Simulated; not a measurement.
## Run report: CuO2, single-point calculation

The run: single-point calculation of CuO2 (P6/mmm, 6 atoms in the cell). Method and program: DFT, PBE, plane waves, PAW, no spin polarisation.

The structure was made by a generator, so it may or may not be a known phase. Figures and captions count atoms from 1; the log counts them from 0 in places.

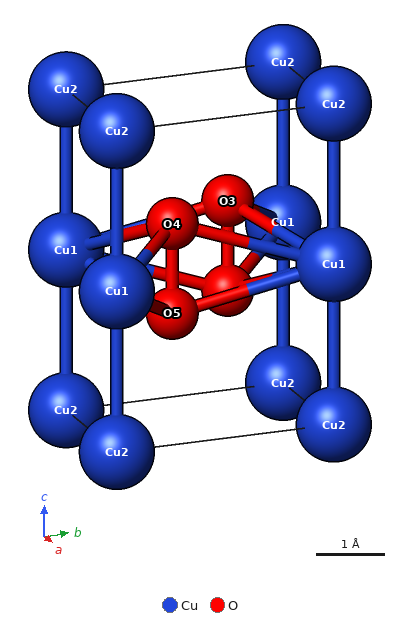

The structure (ball-and-stick view of the cell of the calculation, seen slightly off an axis; atoms are numbered from 1 in the order of the input).

## Input file
```yaml
crystal:
  lattice:
    - [4.1916672103, 0.0, 0.0]
    - [-2.0958336051, 3.6300902883, 0.0]
    - [0.0, 0.0, 4.7832154156]
  atoms:
    - { symbol: Cu, position: [0.0, 0.0, 0.5] }
    - { symbol: Cu, position: [0.0, 0.0, 0.0] }
    - { symbol: O, position: [0.3333333333, 0.6666666667, 0.6400089005] }
    - { symbol: O, position: [0.6666666667, 0.3333333333, 0.6400089005] }
    - { symbol: O, position: [0.6666666667, 0.3333333333, 0.3599910995] }
    - { symbol: O, position: [0.3333333333, 0.6666666667, 0.3599910995] }
basis:
  ecutwfc: "800 eV"
  precision: f64
kpoints:
  mp_grid: { grid: [12, 12, 8] }
hamiltonian:
  xc: pbe
scf:
  occupations: { method: gaussian, width: 0.01 }
  convergence: { dr2_threshold: 0.0001 }
  eigensolver: { kind: davidson }
output:
  forces: true
  eigenvalues: true
  stress: true
```

Command:
```bash
dft run input.yaml --threads 1 --pin off --max-ram 2560MiB --backend cpu --events-out ev --progress --plain --runs-dir out
```

## What the program printed
```
Warning: scf.convergence.dr2_threshold = 1e-4 eV is looser than this run's default, which is 1e-7 eV or tighter. The error in the forces grows as the threshold's square root, so leave the key out unless less accurate forces are enough
Warning: output.stress: scf.convergence.dr2_threshold = 1e-4 eV is looser than the 6e-10 eV advised for a printed stress (1e-10 eV for each atom of the cell: 6). What an SCF threshold leaves in a stress goes as its square root, and in the free energy as the threshold itself, and one threshold admits the most on a small cell: of the crystals measured, under no hybrid functional and no lock of the moments, on runs that ended without the residual-converged pass, on stresses that held no estimate of that error, the worst erred by over 100 MPa in a component at 1e-7 eV an atom and by under 5 at 1e-10. Set scf.convergence.dr2_threshold to 6e-10 eV or tighter. The threshold is an SCF's pass mark: one that does not reach it within its budget of iterations ends unconverged, or closes short of it on a stop that the run arms, and scf.convergence.dr2_threshold's page says what that costs each kind of run
Engine: dft, x86_64-unknown-linux-gnu
Pseudopotentials: kind: paw
Pseudopotential: Cu, paw, valence charge 19, recommended cutoff 420 eV (normal), Cu.paw
Pseudopotential: O, paw, valence charge 6, recommended cutoff 420 eV (normal), O.paw
Functional definition: PBE
  parameter kappa = 0.804
  parameter beta = 0.06672455060314922
  exchange = pbe_x(kappa = kappa, mu = beta*pi^2/3)
  correlation = pbe_c(beta = beta)
Crystal: 6 atoms, lattice volume = 72.782 Å³
Basis set: ecut = 800 eV, 3743 PW (Γ), exchange–correlation on 80×80×90 points (8 copies of the dense FFT grid, shifted against one another)
Bands: 38, of which v1, the nominal top of the filled ones, is band 31 counted from 1 (30 counted from 0)
Symmetry: 24 space group operations
Space group: P6/mmm (ITA 191), of the structure as read, at distance tolerance 4.2e-5 Å
k-points: 95 of 1152
Non-local potential: Cu, projectors of the file, l = 0: 3, l = 1: 2, l = 2: 3, l = 3: 1
Non-local potential: O, projectors of the file, l = 0: 2, l = 1: 2, l = 2: 1
PAW form: soft (Blöchl's): semilocal exchange-correlation on the pseudo side does not see the compensation charge
PAW one-centre angular grid: Cu, 590 points (default); XC on 64 Gauss nodes
PAW one-centre angular grid: O, 110 points (default); XC on 64 Gauss nodes
Initial density: superposition of atomic densities (neutral atoms: chi_scale 0, normalization atom), corrected by the library's trained network
Initial wavefunctions: pseudopotential atomic-orbital guess
Functional: x = pbe(κ = 0.804, μ = 0.2195149727645171), c = pbe(β = 0.06672455060314922)
SCF iter   1: F=—  HF=-15506.479097 eV  |F-HF|=—  |Δ(HF+E_count)|=         —  Δρ=2.08e-2  dr2=3.51e-1  ethr=1.77e-3  ⟨swp⟩=8.9  Hψ=15398  notcnv=0
preconditioner: auto → Resta (q_TF=auto, 2.656 Å⁻¹)  ε∞=9.0  [insulator: Δε(μ)=0.015 eV  Ē_g=10.438 eV  σ=0.010 eV  W_gap=0.69  n_scr=22 (ndim 8)  ℏωp=29.5 eV  f_vac=0.116  D(μ)=0.48/eV (n_scr^D=0)  ε∞_Penn≈9.0]
SCF iter   2: F=—  HF=-15506.440056 eV  |F-HF|=—  |Δ(HF+E_count)|=   3.90e-2  Δρ=1.21e-2  dr2=4.77e-2  ethr=5.66e-4  ⟨swp⟩=4.4  Hψ=9198  notcnv=0  defer=4
SCF iter   3: F=—  HF=-15506.420878 eV  |F-HF|=—  |Δ(HF+E_count)|=   1.92e-2  Δρ=6.80e-3  dr2=3.63e-2  ethr=7.69e-5  ⟨swp⟩=4.3  Hψ=9868  notcnv=0  defer=1
automatic band count: iteration 3 solves 36 bands in place of 38: the levels show a gap, and the empty bands left out lie too high to hold charge; the band table lists the bands solved (type scf.n_extra_bands for more)
SCF iter   4: F=—  HF=-15506.414212 eV  |F-HF|=—  |Δ(HF+E_count)|=   6.67e-3  Δρ=2.54e-3  dr2=7.63e-3  ethr=5.86e-5  ⟨swp⟩=2.8  Hψ=6971  notcnv=0  defer=1
SCF iter   5: F=—  HF=-15506.413383 eV  |F-HF|=—  |Δ(HF+E_count)|=   8.29e-4  Δρ=1.39e-3  dr2=7.66e-4  ethr=1.23e-5  ⟨swp⟩=4.8  Hψ=8932  notcnv=0  defer=17
SCF iter   6: F=—  HF=-15506.413561 eV  |F-HF|=—  |Δ(HF+E_count)|=   1.78e-4  Δρ=9.16e-4  dr2=3.56e-4  ethr=1.23e-6  ⟨swp⟩=3.2  Hψ=7077  notcnv=0  defer=8
SCF iter   7: F=—  HF=-15506.413927 eV  |F-HF|=—  |Δ(HF+E_count)|=   3.66e-4  Δρ=2.19e-3  dr2=2.64e-3  ethr=5.74e-7  ⟨swp⟩=4.0  Hψ=10100  notcnv=0  defer=1  recentre
iter 8 solved again at ethr=2.46e-8 eV; its pass at ethr=5.74e-7 eV (dr2=1.52e-5 eV) is discarded
SCF iter   8: F=—  HF=-15506.413504 eV  |F-HF|=—  |Δ(HF+E_count)|=   4.23e-4  Δρ=1.35e-4  dr2=1.51e-5  ethr=2.46e-8  ⟨swp⟩=2.2  Hψ=15944  notcnv=0
SCF iter   9: F=-15506.413497 eV  HF=-15506.413510 eV  |F-HF|=1.21e-5  |Δ(HF+E_count)|=   5.57e-6  Δρ=1.66e-4  dr2=1.42e-5  ethr=2.44e-8  ⟨swp⟩=3.5  Hψ=7952  notcnv=0
the search or the solves at the SCF's close seem to have found levels that the self-consistency loop had missed (the run counts 1). By its estimate they hold under 1e-12 electrons; where the run keeps them, the occupations were computed again with them
SCF 1 converged in 9 iterations: F = -15506.413497 eV  dr2 = 1.42e-5
  Residual-converged pass: ⟨swp⟩=2.8  Hψ=6496  notcnv=0  max |occ|·‖R‖ = 2.1e-4 eV (tolerance 2.1e-4 eV)  dr2=1.43e-5  dr2_onsite=3.41e-6  max |Δocc| = 2.3e-12
  greatest PAW one-centre occupation: 1.000 electrons in one spin orbital (limit 2), on the Cu atom at site 0 (counted from 0), in its partial waves of l = 0
```

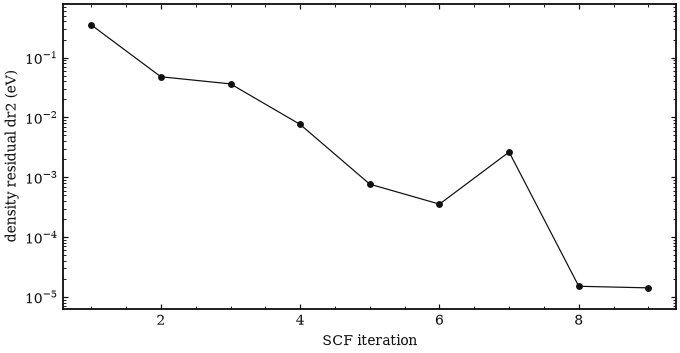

Convergence of the self-consistent field: density residual dr2 against the SCF iteration. The residual comes down, with one marked jump up, by a factor of about 7, at step 7.

```
SCF converged after 9 iterations
Free energy (F): -15506.413497 eV
Harris-Foulkes:  -15506.413510 eV  (|F-HF|=1.21e-5)
Internal energy: -15506.413497 eV  (E = F + TS)
E sigma→0 (E₀):  -15506.413497 eV
Fermi energy:    7.248196 eV
--- Per-component energies (eV) ---
  E_band       = -1097.295049
  E_kinetic    = 1285.213983
  E_local      = -12202.038297  (includes V_loc(G=0)·N_el)
  E_nonlocal   = 1014.104306
  E_hartree    = 5251.295284
  E_xc         = -461.546355
  E_vxc        = -590.521964  (∫ρ·V_xc dr)
  E_paw        = -3988.426815  (= ΣΔE_a)
  E_vpaw       = -1106.355740  (= ΣTr[D̂ρ^β])
  E_aug_tail   = 0.000758  (compensation charges beyond the density's cutoff)
  E_ewald      = -6405.016361
  E_smearing   = -0.000000  (= −TS)
  E_closure    = -0.000000  (closes the sum)
  Σ components = -15506.413497   (vs F -15506.413497, Δ=0.00e0)
--- Forces (eV/Å), atoms counted from 1 ---
  atom   1  Cu     0.00000000     0.00000000     0.00000000
  atom   2  Cu    -0.00000000     0.00000000     0.00000000
  atom   3  O     -0.00000000    -0.00000000    -0.00992031
  atom   4  O     -0.00000000     0.00000000    -0.00992031
  atom   5  O     -0.00000000     0.00000000     0.00992031
  atom   6  O      0.00000000    -0.00000000     0.00992031
  max |Σ_I F_I| component: 3.70e-17 eV/Å
--- Stress (GPa, compression-positive) ---
        0.041017      -0.000000       0.000000
        0.000000       0.041017       0.000000
        0.000000       0.000000      -0.071475
  P = ⅓ Tr σ = 0.0035 GPa (0.035 kbar)
--- Band table (eV; the first three rows and the last of 95) ---
  k-point 0: bands = ["-104.4072", "-103.6614", "-62.2033", "-61.6437", "-61.6437", "-61.2197", "-61.0251", "-61.0251", "-17.6721", "-16.3550", "-8.4238", "-6.8592", "-0.9647", "-0.3507", "-0.3507", "0.7362", "2.0058", "2.0058", "3.8980", "4.5706", "4.5706", "5.4068", "5.4068", "6.1304", "6.1304", "6.1839", "6.1839", "6.2289", "6.4121", "6.4121", "6.9430", "7.6512", "7.6512", "11.2029", "12.3318", "13.7186"]
  k-point 1: bands = ["-104.4072", "-103.6614", "-62.2027", "-61.6437", "-61.6437", "-61.2202", "-61.0252", "-61.0252", "-17.6705", "-16.3544", "-8.4457", "-6.8681", "-0.8760", "-0.3445", "-0.3445", "0.7644", "2.0053", "2.0053", "3.9875", "4.6062", "4.6062", "5.3419", "5.3419", "6.1347", "6.1347", "6.1811", "6.2313", "6.2313", "6.3686", "6.3686", "6.8902", "7.6297", "7.6297", "10.0794", "13.4993", "13.8094"]
  k-point 2: bands = ["-104.4072", "-103.6614", "-62.2014", "-61.6437", "-61.6437", "-61.2216", "-61.0252", "-61.0252", "-17.6667", "-16.3528", "-8.4976", "-6.8892", "-0.6533", "-0.3293", "-0.3293", "0.8329", "2.0042", "2.0042", "4.2450", "4.7008", "4.7008", "5.2094", "5.2094", "6.0327", "6.1372", "6.1372", "6.2529", "6.2529", "6.3291", "6.3291", "6.7325", "7.5817", "7.5817", "8.8522", "13.4087", "13.8973"]
  k-point 94: bands = ["-104.4072", "-103.6615", "-62.1995", "-61.6437", "-61.6437", "-61.2236", "-61.0252", "-61.0252", "-17.0276", "-17.0276", "-7.7835", "-7.7835", "-1.2955", "0.0163", "0.0163", "1.2420", "1.2420", "3.0829", "3.6823", "4.8038", "4.8038", "4.8258", "5.7262", "5.7262", "5.7898", "6.0601", "6.0601", "6.1778", "6.1778", "6.7182", "6.7182", "7.7991", "8.9198", "9.3473", "11.3826", "11.3826"]
```

## Key numbers

```json
{"quantity": "outcome", "value": "converged"}
{"quantity": "space group (tolerance 0.01 Å)", "value": "P6/mmm (191)"}
{"quantity": "electrons treated", "value": "62"}
{"quantity": "free energy", "value": "−15506.4135 eV"}
{"quantity": "Fermi energy", "value": "7.248 eV"}
{"quantity": "gap on the k-point mesh", "value": "0.07 eV"}
{"quantity": "pressure", "value": "0.00 GPa"}
{"quantity": "largest force (length of the vector)", "value": "0.010 eV/Å"}
{"quantity": "hardware", "value": "1 thread of Intel Xeon (Granite Rapids), 128 GiB of memory available, shared host"}
{"quantity": "wall time", "value": "27 s"}
{"quantity": "peak memory", "value": "0.67 GiB"}
```

Settings chosen away from the usual ones: basis.ecutwfc set to 800 eV (from 420); scf.convergence.dr2_threshold set to 0.0001; scf.eigensolver.kind set to davidson; basis.precision set to f64. These settings are looser than, or depart from, a standard set-up, so the numbers are not reference values for this system. Notes on the run: the SCF threshold is loose for the printed forces; the SCF threshold is looser than advised for the printed stress. The run has no spin polarisation, so a magnetic state may lie lower.
